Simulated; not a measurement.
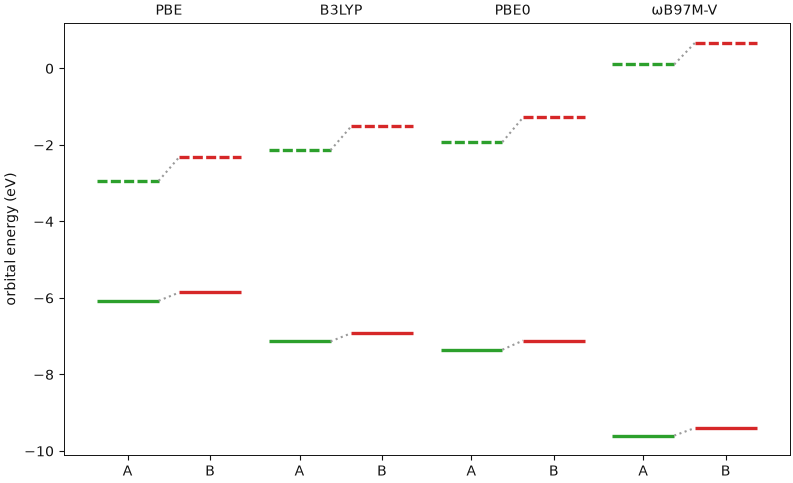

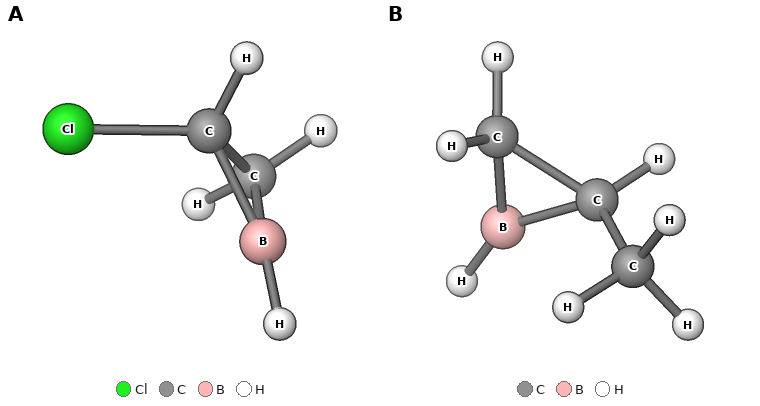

One change: A, C₂H₄BCl (SMILES Cl[C@H]1BC1), becomes B, C₃H₇B (SMILES C[C@H]1BC1). Cl on C is replaced by CH₃. HOMO (solid) and LUMO (dashed) computed in def2-TZVPP at PBE0-D4/def2-TZVP geometries, both minima by their frequencies, gas phase. Empty levels above zero depend strongly on the basis.

What does the change do to HOMO and LUMO?

PBE: the HOMO rises by 0.22 eV, the LUMO rises by 0.62 eV, and the separation goes from 3.13 to 3.54 eV. B3LYP: the HOMO rises by 0.21 eV, the LUMO rises by 0.62 eV, and the separation goes from 5.00 to 5.41 eV. PBE0: the HOMO rises by 0.24 eV, the LUMO rises by 0.64 eV, and the separation goes from 5.43 to 5.83 eV. ωB97M-V: the HOMO rises by 0.20 eV, the LUMO rises by 0.56 eV, and the separation goes from 9.70 to 10.07 eV.

Do the functionals agree on the effect?

They agree on the direction for both levels; the HOMO shift lies between 0.20 and 0.24 eV and the LUMO shift between 0.56 and 0.64 eV, while the separations themselves differ by up to 6.6 eV between functionals.
